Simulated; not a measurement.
## C₂F₆: single-point calculation

C₂F₆, multiplicity 3, computed with CCSD/6-31G*, UHF.

The run did not end well. The geometry is that of the parent species in another charge or spin state. The geometry comes from this level: PBE0-D4/def2-TZVP.

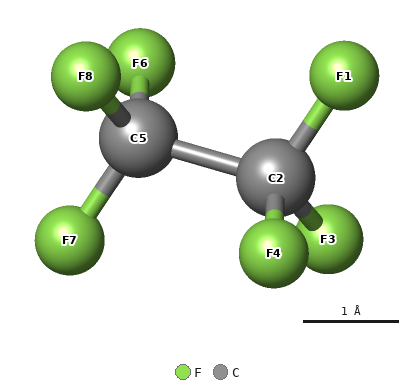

*The input geometry (ball-and-stick view, seen at a tilt; atoms are numbered from 1 in the order of the input).*

## Input file
```yaml
crystal:
  periodic: [false, false, false]
  atoms:
    - {symbol: F, position_ang: [1.065570, -0.767260, 1.152000]}
    - {symbol: C, position_ang: [0.662650, -0.397300, -0.054910]}
    - {symbol: F, position_ang: [1.596070, 0.361280, -0.610920]}
    - {symbol: F, position_ang: [0.478560, -1.476610, -0.801220]}
    - {symbol: C, position_ang: [-0.662670, 0.397270, 0.054890]}
    - {symbol: F, position_ang: [-0.477000, 1.479670, 0.796360]}
    - {symbol: F, position_ang: [-1.068680, 0.762200, -1.152500]}
    - {symbol: F, position_ang: [-1.594500, -0.359250, 0.616310]}
basis:
  gaussian:
    orbitals: 6-31G_st_-spherical.json
accuracy: high
scf:
  omitted_lower_state_checks: [cluster_reference, increment]
correlation:
  method: ccsd
  frozen_orbitals: {C: 1, F: 1}
magnetization:
  spin_polarized: true
  initial_magnetization: 2
```

Run on 1 thread of Arm Neoverse V1, 24 GiB of memory available, shared host.

Launched with:
```bash
dft run input.yaml --threads 1 --pin off --max-ram 3480MiB --events-out events.jsonl --progress --plain --runs-dir runs
```

## Log
```
Functional definition: HF
  name "HF"
  exchange = exact_x
  correlation = 0
these checks for a lower state are left out or cut short: cluster_reference, increment
2589 factors; integrals over basis functions are off by at most 3.2e-9 eV
mean field evaluation 1: about -18277.2729 eV, gradient 4.0e1 eV
mean field evaluation 2: about -18277.2863 eV, gradient 4.0e1 eV
mean field evaluation 4: about -18283.1044 eV, gradient 3.6e0 eV
mean field evaluation 8: about -18283.2111 eV, gradient 2.1e-1 eV
mean field evaluation 16: about -18283.2122 eV, gradient 8.6e-3 eV
mean field evaluation 32: about -18283.2164 eV, gradient 1.9e-5 eV
mean field evaluation 64: about -18283.2163 eV, gradient 1.7e-7 eV
mean field -18283.21637686 eV, -671.8958090406 hartree, gradient 2.7e-8 eV, S^2 2.015765; 6 other end points of the search recorded, 0 dependent functions left out
8 core orbitals not correlated: weight in the atoms' cores, before any rotation towards them, 1.000 or more for the frozen orbitals, at most 0.000 for the correlated occupied ones
reference -18283.21637686 eV, -671.8958090406 hartree; 26, 24 occupied and 78, 80 virtual orbitals, 2589 factors
second order -35.26239434 eV of doubles, -0.00000000 eV of singles
cycle   1  -34.15325871 eV  change     1.1e0 eV  update   1.7e-1
cycle   2  -35.11162277 eV  change   -9.6e-1 eV  update   5.1e-2
cycle   3  -35.33625062 eV  change   -2.2e-1 eV  update   2.9e-2
cycle   4  -35.33116465 eV  change    5.1e-3 eV  update   1.0e-2
cycle   5  -35.32405614 eV  change    7.1e-3 eV  update   5.3e-3
cycle   6  -35.32591733 eV  change   -1.9e-3 eV  update   2.1e-3
cycle   7  -35.32606004 eV  change   -1.4e-4 eV  update   1.5e-3
cycle   8  -35.32606055 eV  change   -5.1e-7 eV  update   9.5e-4
cycle   9  -35.32656477 eV  change   -5.0e-4 eV  update   6.9e-4
cycle  10  -35.32639997 eV  change    1.6e-4 eV  update   3.2e-4
cycle  11  -35.32628158 eV  change    1.2e-4 eV  update   1.8e-4
cycle  12  -35.32647904 eV  change   -2.0e-4 eV  update   1.0e-4
cycle  13  -35.32646900 eV  change    1.0e-5 eV  update   6.4e-5
cycle  14  -35.32648981 eV  change   -2.1e-5 eV  update   4.1e-5
cycle  15  -35.32648236 eV  change    7.4e-6 eV  update   2.6e-5
cycle  16  -35.32646148 eV  change    2.1e-5 eV  update   1.5e-5
cycle  17  -35.32646035 eV  change    1.1e-6 eV  update   1.1e-5
cycle  18  -35.32646235 eV  change   -2.0e-6 eV  update   5.7e-6
cycle  19  -35.32646435 eV  change   -2.0e-6 eV  update   4.2e-6
cycle  20  -35.32646463 eV  change   -2.8e-7 eV  update   2.0e-6
cycle  21  -35.32646379 eV  change    8.4e-7 eV  update   1.6e-6
cycle  22  -35.32646311 eV  change    6.9e-7 eV  update   1.3e-6
cycle  23  -35.32646315 eV  change   -4.8e-8 eV  update   1.3e-6
cycle  24  -35.32646318 eV  change   -2.2e-8 eV  update   1.3e-6
cycle  25  -35.32646323 eV  change   -5.0e-8 eV  update   1.2e-6
cycle  26  -35.32646342 eV  change   -2.0e-7 eV  update   1.2e-6
cycle  27  -35.32646350 eV  change   -8.1e-8 eV  update   1.2e-6
cycle  28  -35.32646367 eV  change   -1.7e-7 eV  update   1.2e-6
cycle  29  -35.32646266 eV  change    1.0e-6 eV  update   1.1e-6
cycle  30  -35.32646281 eV  change   -1.5e-7 eV  update   8.1e-7
cycle  31  -35.32646305 eV  change   -2.4e-7 eV  update   5.0e-7
cycle  32  -35.32646344 eV  change   -3.8e-7 eV  update   3.1e-7
cycle  33  -35.32646349 eV  change   -5.2e-8 eV  update   2.0e-7
cycle  34  -35.32646335 eV  change    1.4e-7 eV  update   1.4e-7
cycle  35  -35.32646327 eV  change    7.7e-8 eV  update   7.9e-8
cycle  36  -35.32646328 eV  change   -1.0e-8 eV  update   4.0e-8
cycle  37  -35.32646331 eV  change   -3.4e-8 eV  update   2.0e-8
cycle  38  -35.32646333 eV  change   -1.7e-8 eV  update   1.0e-8
```

## Outcome

```csv
quantity,value
outcome,stopped at the time limit
wall time,15 min
peak memory,3 GiB
```

## Diagnosis

The run was cut off by its time limit, so the output is incomplete.
